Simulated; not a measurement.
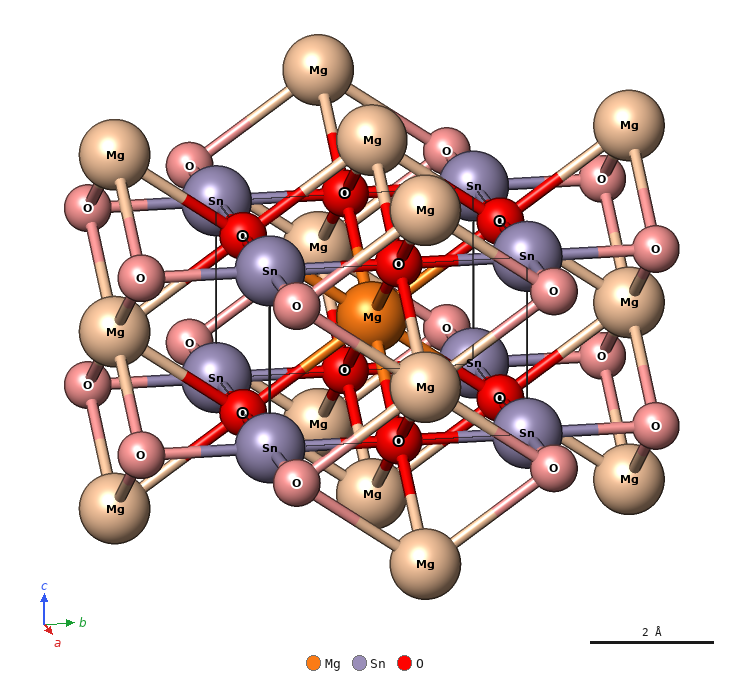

View slightly off an axis, drawn as a ball-and-stick model. One conventional unit cell is framed, with atoms on its boundary repeated. Every bond is drawn to its end, so some atoms lie outside the box, in fainter colours. Cell: a = 4.29 Å, b = 4.29 Å, c = 3.00 Å, α = 90.00°, β = 90.00°, γ = 90.00°.

Its origin is a structure type filled with these elements by a generator (whether the compound takes this form wasn't checked). Earlier steps of the study may have refined or changed the cell and positions. An electronic-structure calculation with the program was run on it.

Q: In words:

A: The stoichiometry is MgSnO$_{2}$. The lattice is primitive tetragonal and the space group P4/mmm (No. 123). In the cell are 1 Mg, 1 Sn, 2 O, which makes 1 formula unit. Mg is coordinated by eight O in a cubic arrangement at about 2.6 Å. The neighbours of Sn are four O in a square planar arrangement at about 2.1 Å. O is linked to four Mg and two Sn in a distorted octahedral arrangement (about 2.6 Å to Mg, 2.1 Å to Sn). Not all metal-metal contacts are counted. The bonds build a three-dimensional framework.

Computational set-up: DFT PBE, scalar-relativistic, plane waves, PAW, a cutoff energy of 420 eV, a 12×12×16 grid in reciprocal space, Gaussian smearing of 0.1 eV, no spin polarisation.

Q: How large a gap does the method give, if there is one?

A: A metal: bands cross the Fermi level.

Q: What are the atomic charges by Bader's partition?

A: Mg +1.70 e; Sn +1.25 e; O -1.47 e.

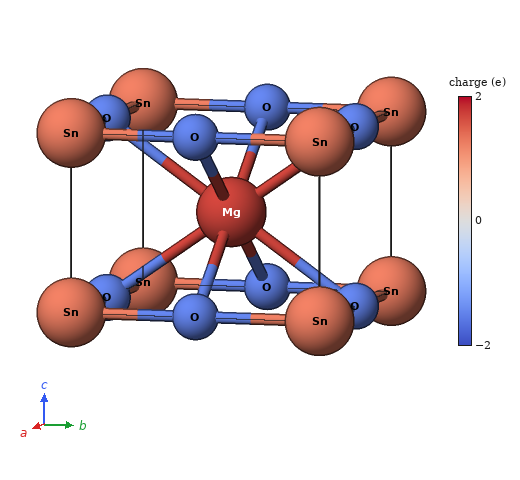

The atoms coloured by those charges. The run's cell of 4 atoms is drawn.

Q: Is the geometry at rest?

A: Yes. All forces vanish to within 0.01 eV/Å. The pressure is 0.0 GPa, close to zero.

The PBE single point behind this (4 atoms in its input) took 60 s of wall time on one thread of Arm Neoverse V2, with a peak memory of 0.63 GiB. Command: `dft run input.yaml --threads 1 --pin off --max-ram 2048MiB --backend cpu --events-out ev --progress --plain --runs-dir out`. The host was shared with other jobs. The program was a development build.
